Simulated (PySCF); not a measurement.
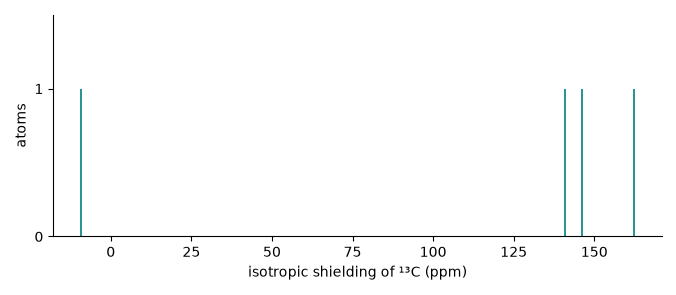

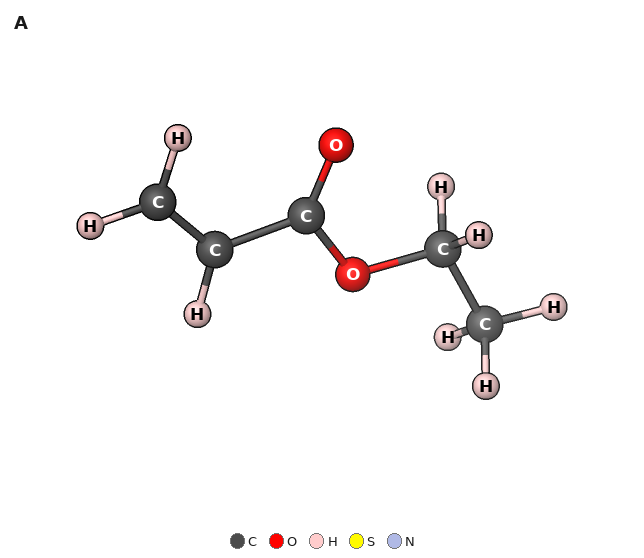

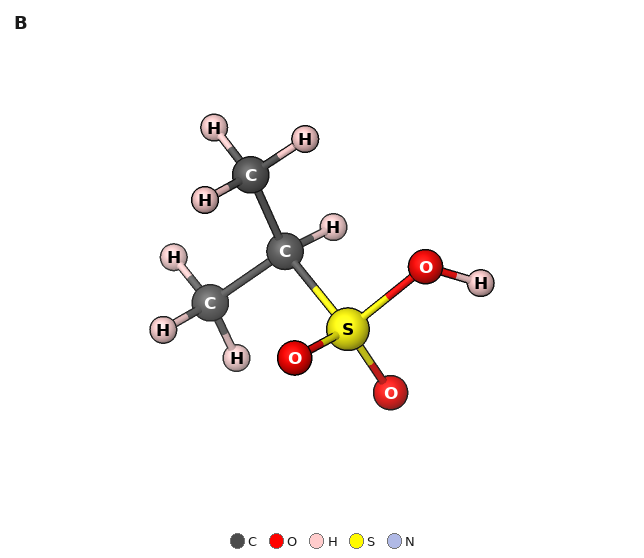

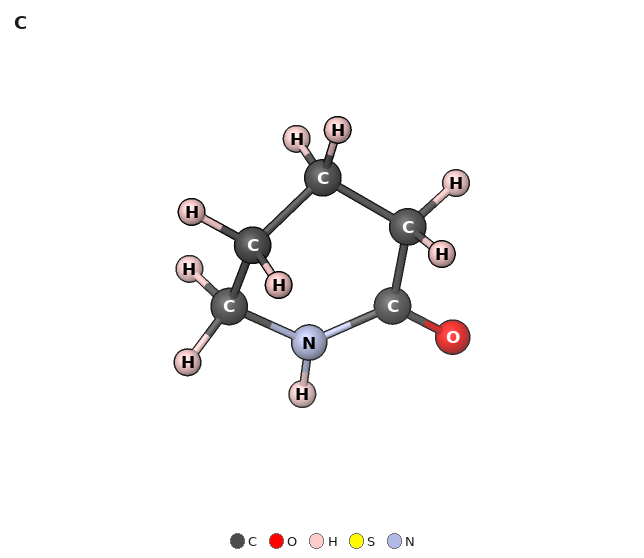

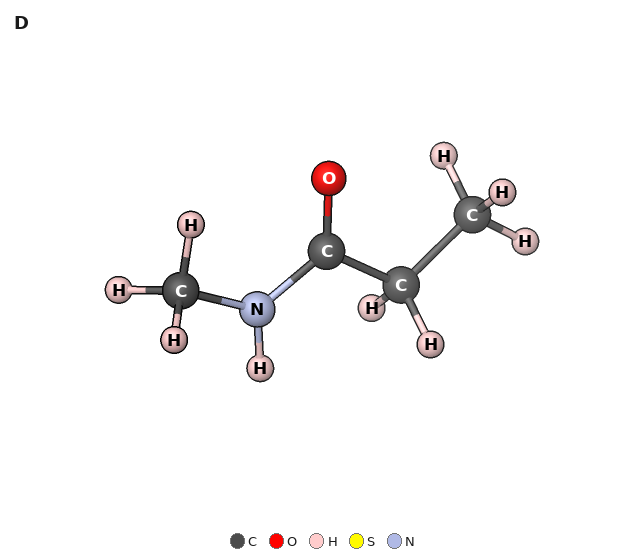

The sticks are computed shieldings of one of the molecules, for one fixed geometry (PBE0-D3(BJ)/def2-TZVP) with near-equal lines merged to their mean. Low shielding means a high chemical shift. Method: GIAO WP04/pcSseg-2 NMR shielding, non-relativistic, IEF-PCM chloroform (PySCF 2.14.0).

Question: Which molecule gives this pattern?

Answer: D, `CCC(=O)NC`. Its 4 C atoms give lines at −9.3, 140.9, 146.1, 162.3 ppm.

Run times: 4 timed runs behind this (WP04/pcSseg-2 NMR shielding; inputs of 15 to 16 atoms) took 50 to 75 s of wall time each, on one thread of Arm Neoverse V1. The hosts were shared, so the times are rough.
